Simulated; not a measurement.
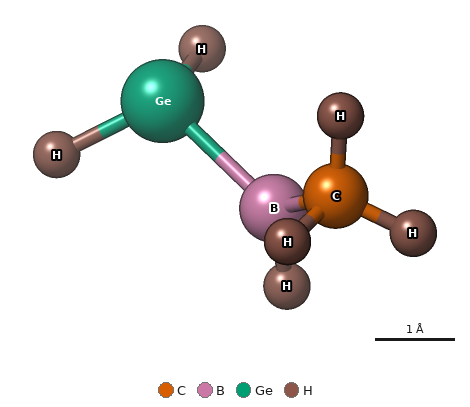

*The input geometry (ball-and-stick view, seen at a tilt). Sticks mark near contacts.*

Bond lengths as drawn: B–C 1.55 Å, B–Ge 2.07 Å, B–H 1.20 Å, C–H 1.09 to 1.11 Å and Ge–H 1.54 Å.

**Geometry relaxation, with input and output: CH6BGe (part 1 of 2)**

CH6BGe, multiplicity 2, computed with wB97X-V/def2-SVP, UKS.

Figures and captions count atoms from 1; the log counts them from 0 in places.

### Input
```yaml
basis:
  gaussian:
    orbitals: def2-SVP
crystal:
  periodic: [false, false, false]
  atoms:
    - {symbol: C, position_ang: [-1.211300, 0.848000, -0.579700]}
    - {symbol: B, position_ang: [-0.013900, -0.123000, -0.719700]}
    - {symbol: Ge, position_ang: [1.111300, -0.784600, 0.881600]}
    - {symbol: H, position_ang: [-1.972600, 0.748500, -1.357000]}
    - {symbol: H, position_ang: [-0.747300, 1.837300, -0.749600]}
    - {symbol: H, position_ang: [-1.677100, 0.898700, 0.405800]}
    - {symbol: H, position_ang: [0.326000, -0.481700, -1.813000]}
    - {symbol: H, position_ang: [0.918400, -2.307400, 1.048300]}
    - {symbol: H, position_ang: [2.620500, -0.558300, 0.662100]}
magnetization:
  spin_polarized: true
  initial_magnetization: 1
hamiltonian:
  xc: {name: wB97X-V}
relax: {}
```

Hardware: 1 thread of Arm Neoverse V1, 24 GiB of memory available, shared host.

Command:
```bash
dft run run.yaml --threads 1 --pin off --max-ram 3480MiB --events-out events.jsonl --progress --plain --runs-dir runs
```

### Output
```
The last accepted step is kept in runs//last_step.txt (removed where the run ends without a failure and the disk answers)
Functional definition: wB97X-V
  name "wB97X-V"
  parameter omega = 0.3/bohr
  parameter cx = 0.167
  parameter cx1 = 0.603
  parameter cx2 = 1.194
  parameter css0 = 0.556
  parameter css1 = -0.257
  parameter cos0 = 1.219
  parameter cos1 = -1.850
  parameter b = 6.0
  parameter c = 0.01
  exchange = spin_sum(e_x_unif_sr(omega)*poly(b97_u_x, 1 - cx, cx1, cx2)) + cx*exact_x_sr(omega) + exact_x_lr(omega)
  correlation = spin_sum(e_c_pw_same_spin*poly(b97_u_same, css0, css1))
      + integral(e_c_pw_opposite_spin*poly(b97_u_opposite, cos0, cos1)) + vv10(b, c)
997 factors; integrals over basis functions are off by at most 3.8e-4 eV
300 factors; integrals over basis functions are off by at most 5.4e-7 eV
mean field evaluation 1: about -58311.3295 eV, gradient 2.1e1 eV
mean field evaluation 2: about -58312.5329 eV, gradient 1.4e1 eV
mean field evaluation 4: about -58313.4167 eV, gradient 8.9e-1 eV
mean field evaluation 8: about -58313.4348 eV, gradient 3.9e-2 eV
mean field evaluation 16: about -58313.4349 eV, gradient 1.5e-4 eV
mean field -58313.43494891 eV, -2142.9792081067 hartree, gradient 2.8e-5 eV, S^2 0.751765; 0 other end points of the search recorded, 0 dependent functions left out
the calculation of the forces begins
reference -58313.43494764 eV, -2142.9792080598 hartree; 25, 24 occupied and 65, 66 virtual orbitals, 997 factors
relax step   1: F+E_penalty+E_count = -58313.43494891 eV  Δ(F+E_penalty+E_count) = +0.000e0 eV  max|allowed force component| = 3.341e-1 eV/Å  Δτ_max = 0.0000 Å  (33 SCF iters, accepted)
these checks for a lower state are left out or cut short: starts, cluster_reference, orbital_swaps, neighbouring_geometries, increment
997 factors; integrals over basis functions are off by at most 3.9e-4 eV
300 factors; integrals over basis functions are off by at most 5.6e-7 eV
mean field -58313.45333924 eV, -2142.9798839389 hartree, gradient 2.0e-5 eV, S^2 0.752019; 0 other end points of the search recorded, 0 dependent functions left out
[... from here on the field's lines of each further geometry are left out, up to the last ...]
relax step   2: F+E_penalty+E_count = -58313.45333924 eV  Δ(F+E_penalty+E_count) = -1.839e-2 eV  max|allowed force component| = 1.173e-1 eV/Å  Δτ_max = 0.0602 Å  (38 SCF iters, accepted)
relax step   3: F+E_penalty+E_count = -58313.46171525 eV  Δ(F+E_penalty+E_count) = -8.376e-3 eV  max|allowed force component| = 8.629e-2 eV/Å  Δτ_max = 0.0496 Å  (34 SCF iters, accepted)
relax step   4: F+E_penalty+E_count = -58313.48433762 eV  Δ(F+E_penalty+E_count) = -2.262e-2 eV  max|allowed force component| = 3.638e-1 eV/Å  Δτ_max = 0.1948 Å  (37 SCF iters, accepted)
relax step   5: F+E_penalty+E_count = -58313.54882201 eV  Δ(F+E_penalty+E_count) = -6.448e-2 eV  max|allowed force component| = 3.136e-1 eV/Å  Δτ_max = 0.2000 Å  (37 SCF iters, accepted)
relax step   6: F+E_penalty+E_count = -58313.61310373 eV  Δ(F+E_penalty+E_count) = -6.428e-2 eV  max|allowed force component| = 5.115e-1 eV/Å  Δτ_max = 0.1949 Å  (37 SCF iters, accepted)
relax step   7: F+E_penalty+E_count = -58313.68007427 eV  Δ(F+E_penalty+E_count) = -6.697e-2 eV  max|allowed force component| = 6.426e-1 eV/Å  Δτ_max = 0.1950 Å  (36 SCF iters, accepted)
relax step   8: F+E_penalty+E_count = -58313.74273654 eV  Δ(F+E_penalty+E_count) = -6.266e-2 eV  max|allowed force component| = 5.023e-1 eV/Å  Δτ_max = 0.1947 Å  (35 SCF iters, accepted)
relax step   9: F+E_penalty+E_count = -58313.82230692 eV  Δ(F+E_penalty+E_count) = -7.957e-2 eV  max|allowed force component| = 2.462e-1 eV/Å  Δτ_max = 0.2000 Å  (36 SCF iters, accepted)
relax step  10: F+E_penalty+E_count = -58313.77305197 eV  Δ(F+E_penalty+E_count) = +4.925e-2 eV  max|allowed force component| = 5.122e-1 eV/Å  Δτ_max = 0.1999 Å  (35 SCF iters, rejected (line search))
relax step  11: F+E_penalty+E_count = -58313.83665544 eV  Δ(F+E_penalty+E_count) = -1.435e-2 eV  max|allowed force component| = 1.263e-1 eV/Å  Δτ_max = 0.0948 Å  (34 SCF iters, accepted)
relax step  12: F+E_penalty+E_count = -58313.83865952 eV  Δ(F+E_penalty+E_count) = -2.004e-3 eV  max|allowed force component| = 4.457e-2 eV/Å  Δτ_max = 0.0371 Å  (33 SCF iters, accepted)
relax step  13: F+E_penalty+E_count = -58313.83914978 eV  Δ(F+E_penalty+E_count) = -4.903e-4 eV  max|allowed force component| = 3.690e-2 eV/Å  Δτ_max = 0.0217 Å  (32 SCF iters, accepted)
relax step  14: F+E_penalty+E_count = -58313.83932251 eV  Δ(F+E_penalty+E_count) = -1.727e-4 eV  max|allowed force component| = 2.409e-3 eV/Å  Δτ_max = 0.0134 Å  (29 SCF iters, accepted)
relax step  15: F+E_penalty+E_count = -58313.83935533 eV  Δ(F+E_penalty+E_count) = -3.282e-5 eV  max|allowed force component| = 7.992e-3 eV/Å  Δτ_max = 0.0113 Å  (30 SCF iters, accepted)
the calculation of the forces begins
reference -58313.83936748 eV, -2142.9940702150 hartree; 25, 24 occupied and 65, 66 virtual orbitals, 997 factors
relax step  16: F+E_penalty+E_count = -58313.83936867 eV  Δ(F+E_penalty+E_count) = -1.334e-5 eV  max|allowed force component| = 7.796e-3 eV/Å  Δτ_max = 0.0103 Å  (29 SCF iters, accepted)
997 factors; integrals over basis functions are off by at most 3.4e-4 eV
300 factors; integrals over basis functions are off by at most 5.9e-7 eV
mean field evaluation 128: about -58313.8394 eV, gradient 1.2e-2 eV
```

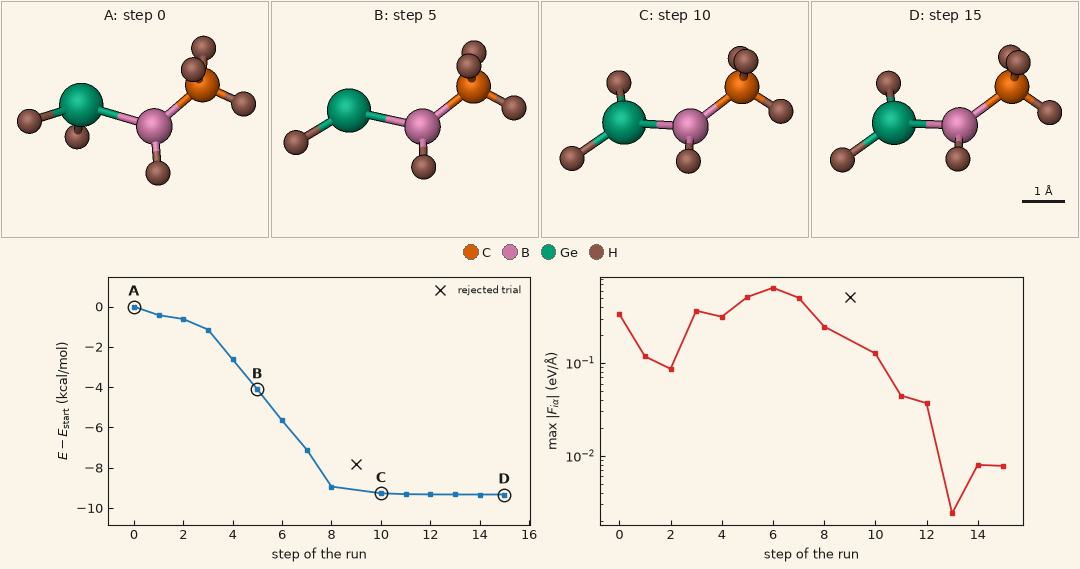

*Frames of the relaxation (ball-and-stick view, seen at a tilt) above the curves, on which the letters mark them (the first geometry is step 0 here and step 1 in the log).*

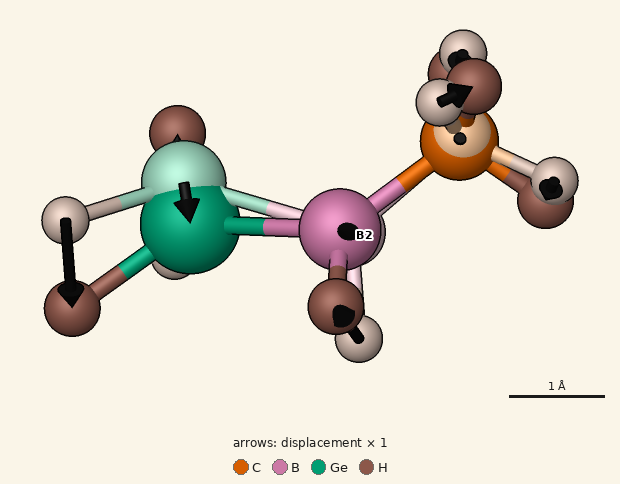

*Start (faint) and end (solid) with the displacements as black arrows, at true length (ball-and-stick view, seen at a tilt). The two geometries are laid on each other by the best rigid fit.*

The atom that moves furthest after the best rigid fit is H8 (1.31 Å). By element the largest moves are H 1.31 Å, Ge 0.44 Å, B 0.35 Å, C 0.10 Å. Among the contacts that change: B2–Ge3 2.066 → 1.991 Å, C1–B2 1.548 → 1.574 Å, C1–H4 1.093 → 1.106 Å, B2–H7 1.200 → 1.213 Å. Among the angles that change: B2–Ge3–H8 109.4° → 124.3°, B2–Ge3–H9 112.1° → 125.0°, B2–C1–H5 102.9° → 109.1°. The energy falls by 9.33 kcal/mol in 15 geometry steps. The largest force component goes from 0.33 to 0.0078 eV/Å. The line search rejected the trial step at point 9 (counted from 0) and went back. (Atoms are counted from 1 in the order of the input.)

```
mean field -58313.83936867 eV, -2142.9940702585 hartree, gradient 2.4e-5 eV, S^2 0.752318; 1 other end points of the search recorded, 0 dependent functions left out
the calculation of the forces begins
reference -58313.83936748 eV, -2142.9940702150 hartree; 25, 24 occupied and 65, 66 virtual orbitals, 997 factors
Total energy: -58313.83936748 eV, -2142.9940702150 hartree
Atom 0 at    -1.236177     0.731982    -0.556537 Å, force    -0.002555     0.007796    -0.003394 eV/Å
Atom 1 at     0.206322     0.161135    -0.820462 Å, force     0.003120    -0.001371    -0.002355 eV/Å
Atom 2 at     1.189266    -0.974976     0.486177 Å, force     0.004933    -0.002703     0.000008 eV/Å
Atom 3 at    -1.912968     0.398561    -1.365812 Å, force     0.002771     0.000296     0.004357 eV/Å
Atom 4 at    -1.210009     1.835174    -0.638555 Å, force    -0.000459    -0.007041     0.001193 eV/Å
Atom 5 at    -1.689453     0.464657     0.410573 Å, force    -0.000669     0.000235    -0.001698 eV/Å
Atom 6 at     0.776700     0.406803    -1.861855 Å, force    -0.001985    -0.000850     0.003612 eV/Å
Atom 7 at     0.636845    -1.394662     1.856033 Å, force    -0.001168     0.001234    -0.001431 eV/Å
Atom 8 at     2.593473    -1.551174     0.269238 Å, force    -0.003987     0.002404    -0.000291 eV/Å
Dipole moment:    -0.070768     0.009068     0.051163 e Å
```

### Trajectory as extended XYZ (Å, eV, eV/Å), 16 frames, from step=1 to step=16
```
9
Properties=species:S:1:pos:R:3:forces:R:3 step=1 energy=-58313.43495
C    -1.2113    0.8480   -0.5797   -0.0909   0.0419  -0.0295
B    -0.0139   -0.1230   -0.7197   -0.0293   0.0176   0.2687
Ge    1.1113   -0.7846    0.8816    0.0826  -0.0855  -0.0732
H    -1.9726    0.7485   -1.3570   -0.2250  -0.0434  -0.2493
H    -0.7473    1.8373   -0.7496    0.1372   0.2122  -0.0401
H    -1.6771    0.8987    0.4058   -0.1346  -0.0033   0.3080
H     0.3260   -0.4817   -1.8130    0.1639  -0.0927  -0.3341
H     0.9184   -2.3074    1.0483   -0.0269  -0.0618   0.1108
H     2.6205   -0.5583    0.6621    0.1230   0.0150   0.0388
9
Properties=species:S:1:pos:R:3:forces:R:3 step=2 energy=-58313.45334
C    -1.2342    0.8581   -0.5859   -0.0292  -0.0024   0.0742
B    -0.0257   -0.1147   -0.7163    0.1145  -0.0703   0.0092
Ge    1.1430   -0.8111    0.8555   -0.0252  -0.0143   0.0818
H    -1.9924    0.7564   -1.3761   -0.0346  -0.0302  -0.0602
H    -0.7614    1.8500   -0.7532    0.0397   0.0467  -0.0113
H    -1.7093    0.9077    0.4032   -0.0425  -0.0077   0.0713
H     0.3421   -0.4552   -1.8195    0.0257   0.0268  -0.1173
H     0.9286   -2.3260    1.1047   -0.0126   0.0823   0.0067
H     2.6633   -0.5876    0.6665   -0.0358  -0.0309  -0.0543
9
Properties=species:S:1:pos:R:3:forces:R:3 step=3 energy=-58313.46171
C    -1.2355    0.8513   -0.5828   -0.0332  -0.0023   0.0448
B    -0.0149   -0.1095   -0.7243    0.0703  -0.0544  -0.0241
Ge    1.1444   -0.8047    0.8571   -0.0035  -0.0046  -0.0221
H    -1.9929    0.7460   -1.3769    0.0172  -0.0051   0.0093
H    -0.7683    1.8495   -0.7449   -0.0075  -0.0144   0.0002
H    -1.7121    0.8892    0.4092   -0.0006  -0.0149  -0.0222
H     0.3649   -0.4234   -1.8374    0.0018   0.0573   0.0164
H     0.9033   -2.3085    1.1436   -0.0145   0.0863   0.0173
H     2.6651   -0.6124    0.6353   -0.0300  -0.0479  -0.0197
```

The run behind this (9 atoms in its input) took 4.4 min of wall time on one thread of Arm Neoverse V1. The machine was shared, so the time is rough. The program was a development build.
